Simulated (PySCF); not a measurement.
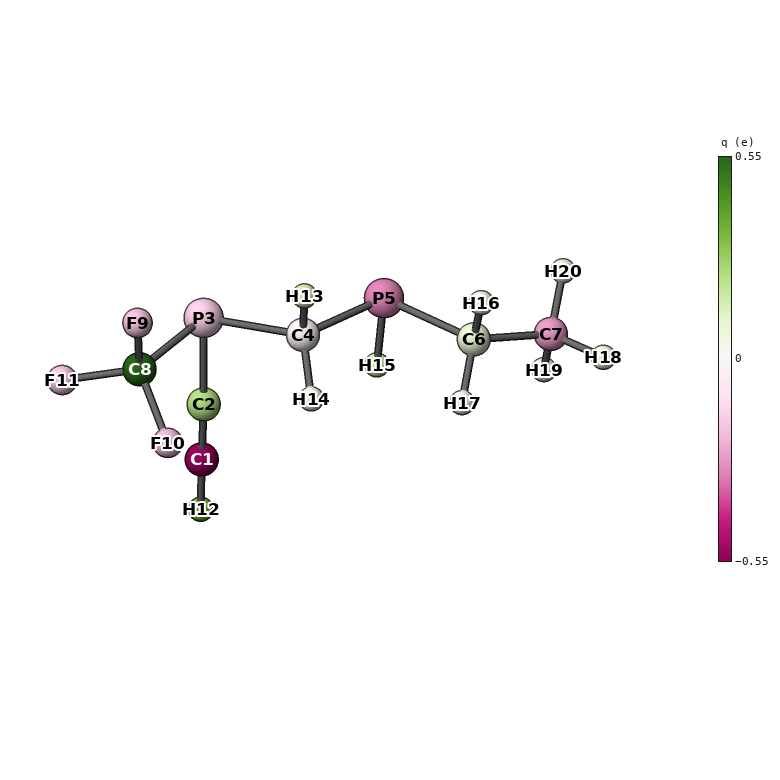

Atoms are coloured by their ESP-fitted charges. The geometry was computed by an optimisation with GFN2-xTB. No frequency run is at hand to confirm it as a minimum. Properties computed with PBE0/pcSseg-1, gas phase (PySCF 2.14.0).

List the ESP-fitted charges.

```csv
atom,value (e)
C1,−0.53
C2,0.22
P3,−0.15
C4,−0.03
P5,−0.30
C6,0.10
C7,−0.26
C8,0.55
F9,−0.18
F10,−0.21
F11,−0.17
H12,0.35
H13,0.15
H14,0.04
H15,0.14
H16,0.05
H17,0.02
H18,0.06
H19,0.09
H20,0.09
```

The geometry is semi-empirical. Around P such bond lengths and angles can be off by a tenth of an ångström or more and by several degrees, and values that hang on the shape move with them.

The PBE0/pcSseg-1 NMR shielding run behind this (20 atoms in its input) took 1.7 min of wall time on one thread of Arm Neoverse N1, with a peak memory of 1.1 GiB. The host was shared with other jobs.
